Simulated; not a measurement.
# C2H3ClF2Si (SMILES C=C[Si](F)(F)Cl): what the fields show

Input file:

```
basis:
  gaussian: {orbitals: def2-SVPD}
crystal:
  periodic: [false, false, false]
  atoms:
    - {symbol: C, position_ang: [-1.112374, -0.941244, 2.897628]}
    - {symbol: C, position_ang: [-1.007641, -0.097722, 1.861956]}
    - {symbol: Cl, position_ang: [-2.675300, 2.486637, 0.867655]}
    - {symbol: F, position_ang: [0.132911, 2.519970, 1.773305]}
    - {symbol: F, position_ang: [-1.604341, 2.027256, 3.606893]}
    - {symbol: Si, position_ang: [-1.214532, 1.715129, 2.086470]}
    - {symbol: H, position_ang: [-1.327112, -0.591780, 3.904760]}
    - {symbol: H, position_ang: [-0.989865, -2.016328, 2.780907]}
    - {symbol: H, position_ang: [-0.795000, -0.492257, 0.868688]}
hamiltonian: {xc: pbe0}
output: {forces: true, orbitals: {seedname: orbitals}}
```

Command:

```sh
dft run input.yaml --threads 2 --pin off --max-ram 4350MiB --events-out events.jsonl --progress --plain --runs-dir runs
```

Geometry: B3LYP/6-31G*.

Method: isolated molecule in a Gaussian basis; Kohn-Sham density functional theory, functional PBE0.

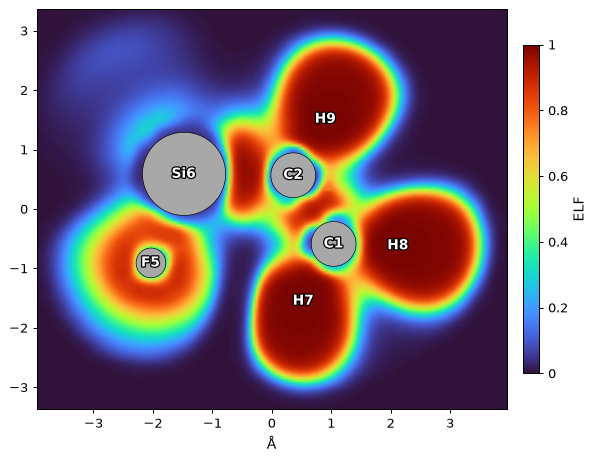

Figure 1. Electron localisation function on the plane of atoms H7, C1 and H8. Grey discs cover the atomic cores.

Read the bonding off the picture.

Answer. The plane passes through C, F, Si and H nuclei. C–C (1.34 Å): the ELF peaks at about 0.95 between the atoms; a short, multiple covalent bond. Si–F (1.60 Å): the ELF peaks at about 0.85 in the valence shell of F, 0.6 Å from its nucleus, and is about 0.40 at the midpoint. C–Si (1.84 Å): the ELF peaks at about 0.95 between the atoms (localised, covalent bonding). C–H (1.09 Å): the ELF climbs to about 1 towards the hydrogen, as it does in any bond to H: a covalent bond by its length. The ELF also peaks beside F5, away from the bonds: lone-pair regions.

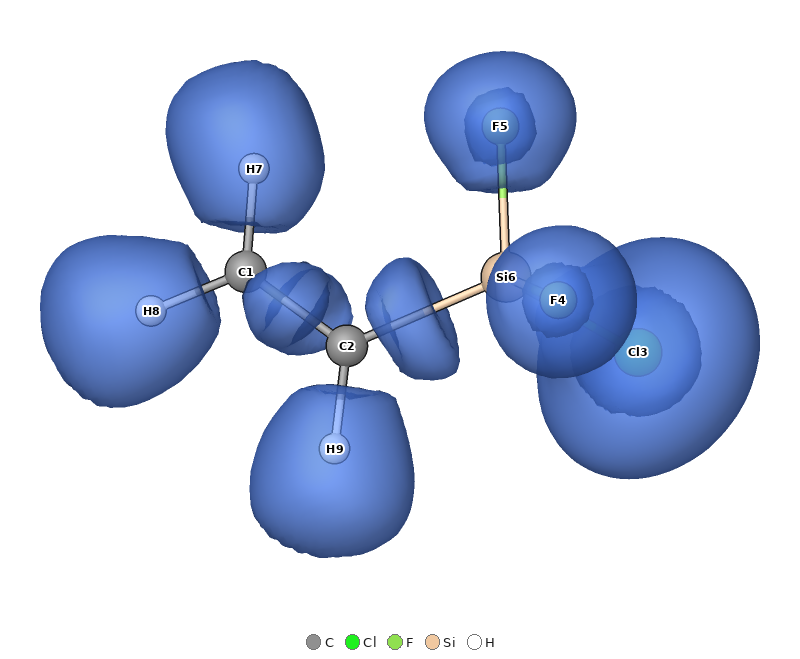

Figure 2. Isosurface of the electron localisation function at 0.75 (blue), seen across its widest extent. Core shells and regions of very low density are left out.

Identify the bonds, lone pairs and shells in this picture.

Answer. The surface consists of one region between bonded C–C atoms (shared pairs), one region between bonded C–Si atoms (shared pairs), three regions around hydrogen nuclei, one region on Cl in which the atom's valence shell and bonds are merged and two regions wrapped around F (its lone pairs, merged into a ring or cap).

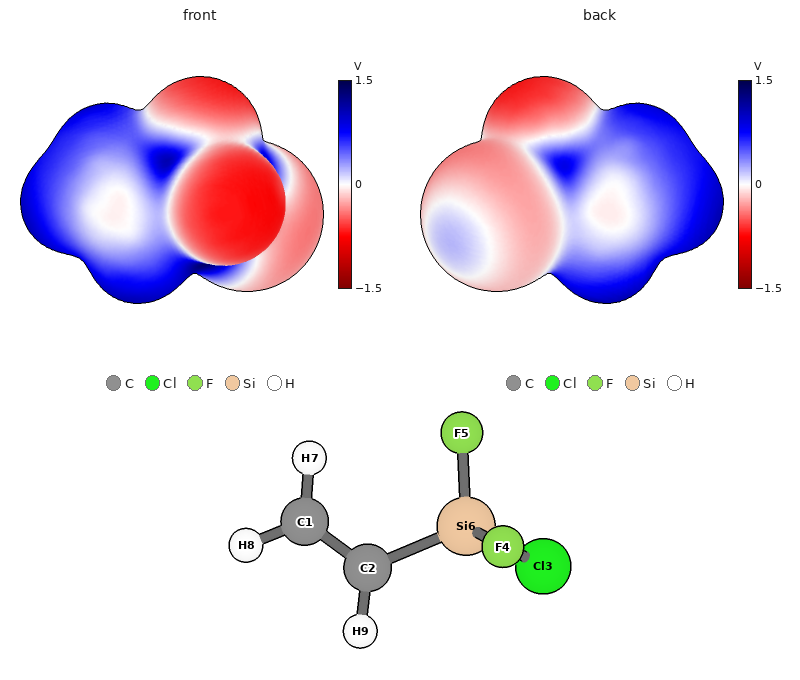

Figure 3. The molecular electrostatic potential painted on the density surface at 0.001 e/bohr³, seen from the front and from behind; the colour scale runs from red (negative) to blue (positive). The bare structure is drawn below in the same view.

Describe the electrostatic potential map.

Answer. The most negative region (about −0.7 V) lies over F4, the most positive (about +1.1 V) over Si6 and H9. Cl3 shows a σ-hole: about +0.2 V at the tip opposite its bond, against about −0.3 V on its flanks.

What dipole moment does the calculation give?

Answer. Its dipole moment is 2.70 D.

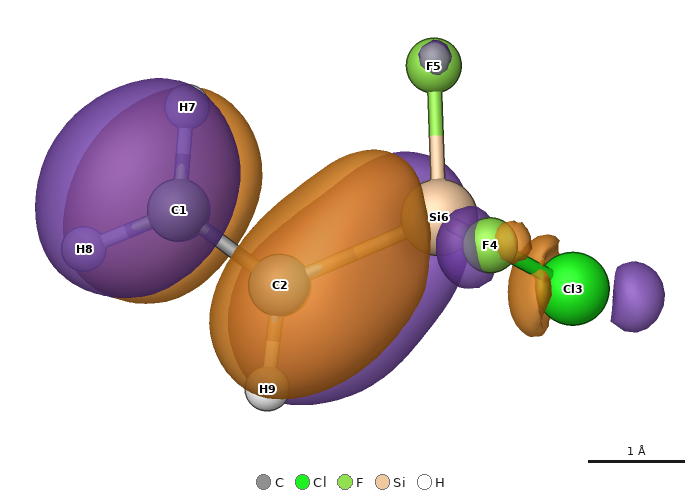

Figure 4. The LUMO at ±0.1 Å⁻³ᐟ² (orange and purple are the two phases), seen across its widest extent.

Describe this orbital and give its energy.

Answer. Its weight (Hirshfeld) is mainly on C1 (about 40 %), C2 (about 30 %) and Si6 (about 15 %); π-antibonding (π*) across C1–C2. Its energy is −1.37 eV.

The run behind this (9 atoms in its input) took 2.9 s of wall time on 2 threads of Intel Xeon 6975P-C (Granite Rapids). The host was shared with other jobs. The program was a development build.
